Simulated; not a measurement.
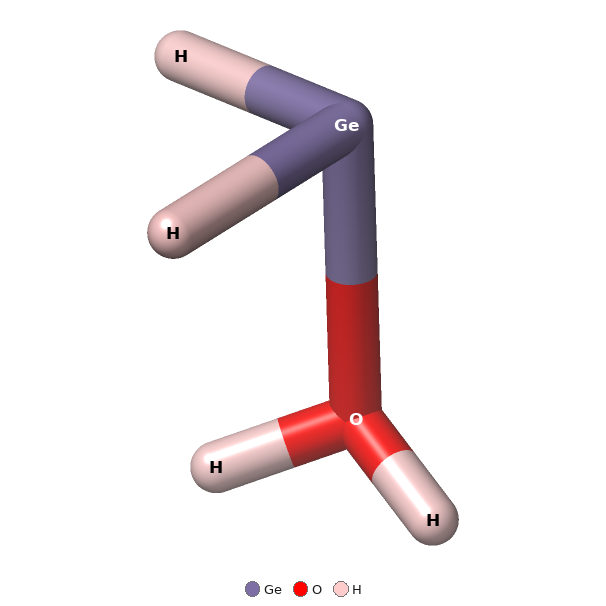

Every bond is drawn as one stick, whatever its order.

The geometry was computed by an optimisation with PBE0-D4/def2-TZVP.

Question: Which formula does it have?

Answer: GeH4O, 6 atoms: 1 germanium, 4 hydrogen and 1 oxygen.

Question: How many sets of symmetry-equivalent atoms are there?

Answer: 6: 1 Ge, 1 O, 1 H, 1 H, 1 H, 1 H.

Run time: the PBE0-D4/def2-TZVP run behind this (6 atoms in its input) needed 22 s of wall time on 2 threads of Intel Xeon Platinum 8175M. The host was shared, so the time is rough. The program was a development build.
